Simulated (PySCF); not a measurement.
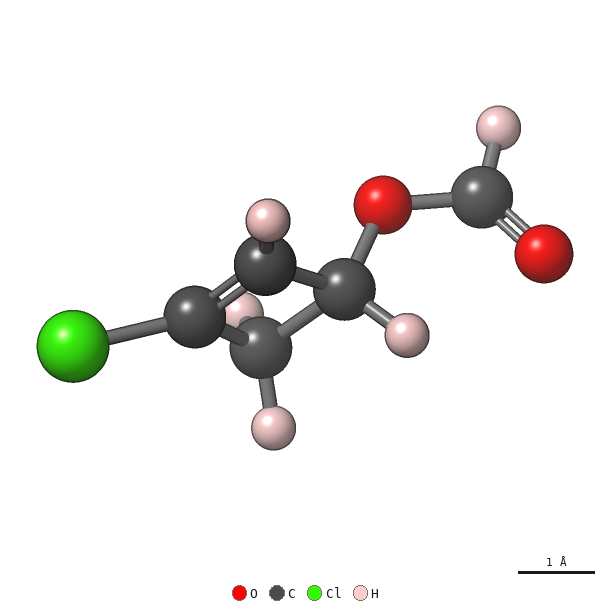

Double and triple bonds are drawn as two and three sticks.

Computed geometry: GFN2-xTB optimisation. No frequency run is at hand to confirm it as a minimum.

What does the picture show?

Formula C5H5ClO2. SMILES: `O=CO[C@H]1C=C(Cl)C1`. Independent rings (smallest set): 1 of 4 members. Among its groups: ester, alkene, C–Cl bond. The point group is C1. Coordination, clear cases only: 2 C trigonal planar; 1 O bent.

More results for the same structure follow; atom numbers are the same in all pictures, views and colours differ.

Shape

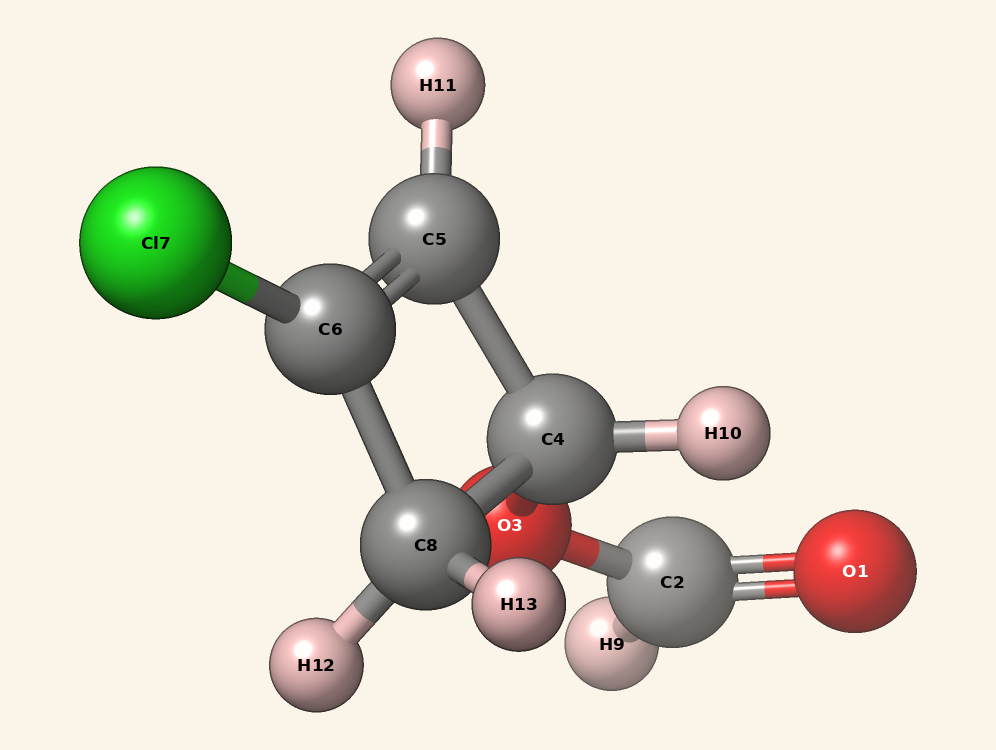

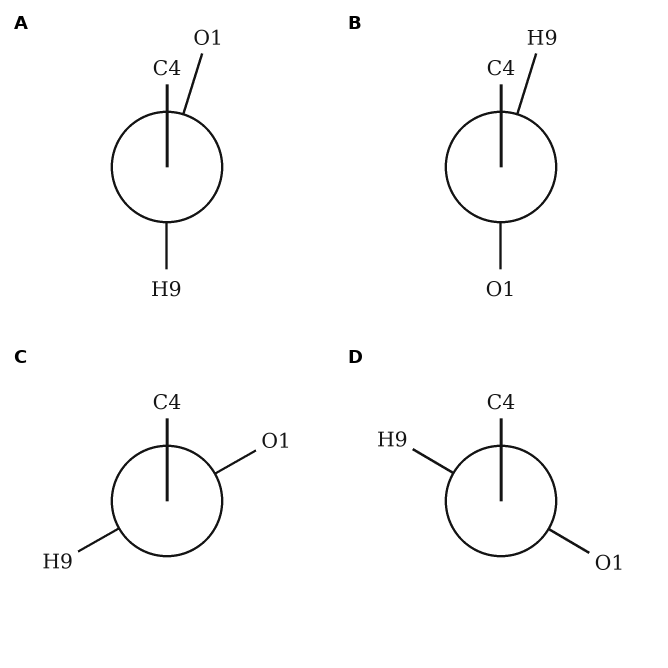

Depth is shown by fading: the farther an atom, the more it takes the colour of the background. Bonds that would overlap in a projection are set slightly apart. No frequency run is at hand to confirm it as a minimum.

> Which Newman projection shows the view along O3–C2, with O3 in front?

A. The torsion angle C4–O3–C2–O1 is 0°, synperiplanar (eclipsed).

Electronic properties

No frequency run is at hand to confirm it as a minimum. Level of theory: CAM-B3LYP/def2-SVPD, gas phase (PySCF 2.14.0). Excitations: vertical, linear response.

> Give the dipole moment at this level.

1.17 D.

> What is the lowest vertical singlet excitation?

5.94 eV.

> Give the brightest of the 8 lowest singlets at this level.

6.64 eV.

> What is the HOMO–LUMO gap?

9.52 eV.

Charges

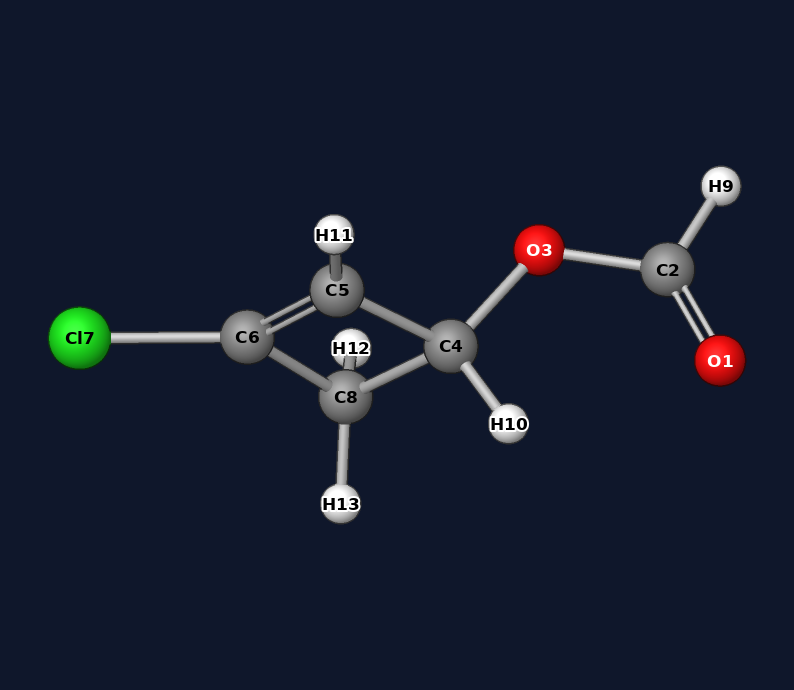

The questions are on Mulliken charges. No frequency run is at hand to confirm it as a minimum. Method: PBE0/pcSseg-1, gas phase (PySCF 2.14.0).

List the Mulliken charges.

| atom | value (e) |
| --- | --- |
| O1 | −0.41 |
| C2 | 0.44 |
| O3 | −0.43 |
| C4 | 0.00 |
| C5 | 0.03 |
| C6 | −0.15 |
| Cl7 | −0.08 |
| C8 | −0.02 |
| H9 | 0.10 |
| H10 | 0.16 |
| H11 | 0.07 |
| H12 | 0.15 |
| H13 | 0.15 |

NMR shielding

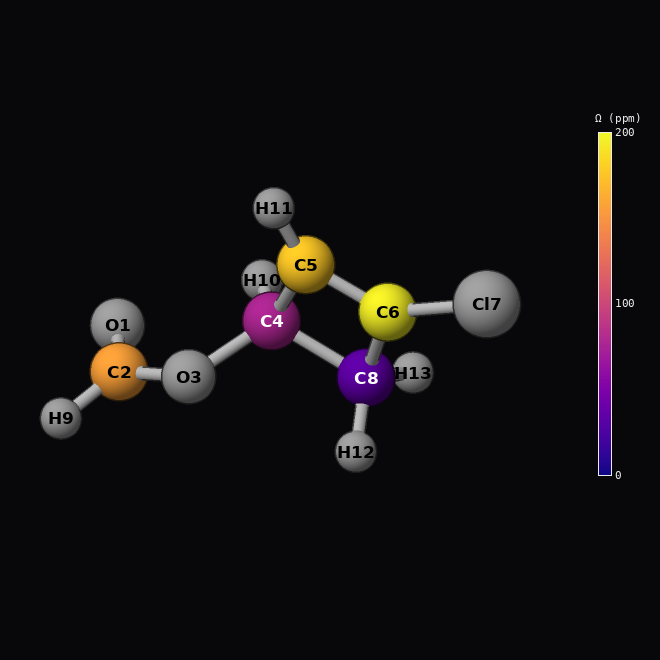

The C atoms are coloured by the span of their shielding tensor. No frequency run is at hand to confirm it as a minimum. Level of theory: GIAO PBE0/pcSseg-1 NMR shielding, non-relativistic, gas phase (PySCF 2.14.0). Principal shieldings σ11 ≤ σ22 ≤ σ33, span Ω = σ33 − σ11, skew κ = 3(σiso − σ22)/Ω.

Give the shielding tensors of the C atoms.

| atom | σ11 | σ22 | σ33 | σiso | Ω | κ |
| --- | --- | --- | --- | --- | --- | --- |
| C2 | −81.2 | 73.0 | 75.5 | 22.4 | 156.6 | −0.97 |
| C4 | 84.1 | 124.7 | 161.4 | 123.4 | 77.4 | −0.05 |
| C5 | −49.7 | 60.8 | 127.4 | 46.2 | 177.0 | −0.25 |
| C6 | −71.6 | 57.2 | 123.0 | 36.2 | 194.6 | −0.32 |
| C8 | 123.4 | 132.2 | 158.1 | 137.9 | 34.7 | 0.49 |

Shieldings and span in ppm.

Polarisability

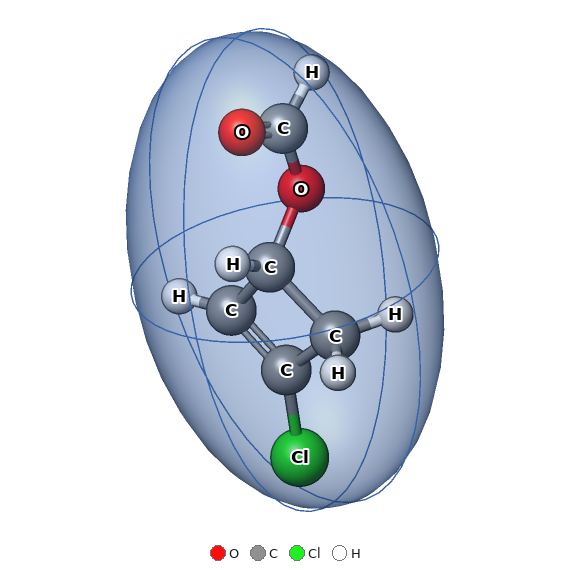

The ellipsoid shows the static dipole polarisability: its half-axes are proportional to the principal values. No frequency run is at hand to confirm it as a minimum. Computed with CAM-B3LYP/def2-SVPD (PySCF 2.14.0).

> How large and how anisotropic is the polarisability?

Principal values 61.0, 66.0, 108.3 bohr³; mean 78.4 bohr³ (11.62 Å³); anisotropy 45.0 bohr³, so the longest axis is 1.77 times the shortest.

Mulliken values depend strongly on the basis set and can even reverse the polarity of a bond.

Wall time of the runs with 13 atoms in the input: PBE0/pcSseg-1 NMR shielding, 37 s; TDDFT CAM-B3LYP/def2-SVPD, 80 s. They ran on one thread (processor not recorded). Each time covers all that its run computed.
